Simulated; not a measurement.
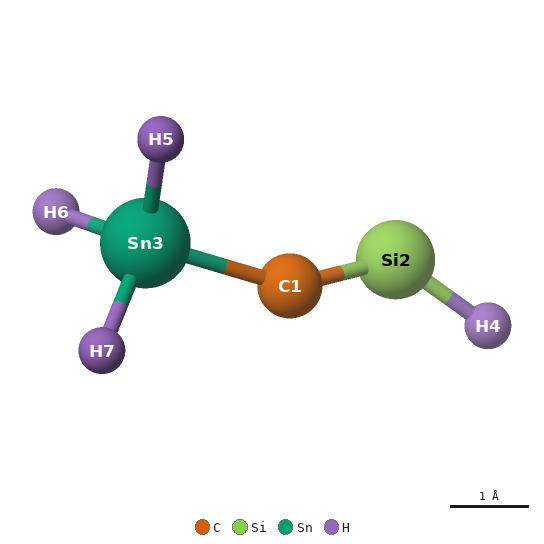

Orthographic view with a scale bar. The geometry was computed by an optimisation with PBE-D4/def2-SVP. No frequency run is at hand to confirm it as a minimum.

Write Cartesian coordinates in Å in the frame of the picture: x to the right, y up, z towards the viewer, origin at the mean of the atomic positions.

```xyz
7
CH4SiSn
C    0.72  -0.34  -0.28
Si   2.07   0.00  -1.19
Sn  -1.14   0.21   0.57
H    3.26  -0.85  -1.55
H   -0.94   1.54   1.66
H   -2.28   0.61  -0.66
H   -1.69  -1.17   1.45
```

Run time: the run behind this (7 atoms in its input) took 23 s on 2 threads of Arm Neoverse V1. The host was shared, and the program was a development build.
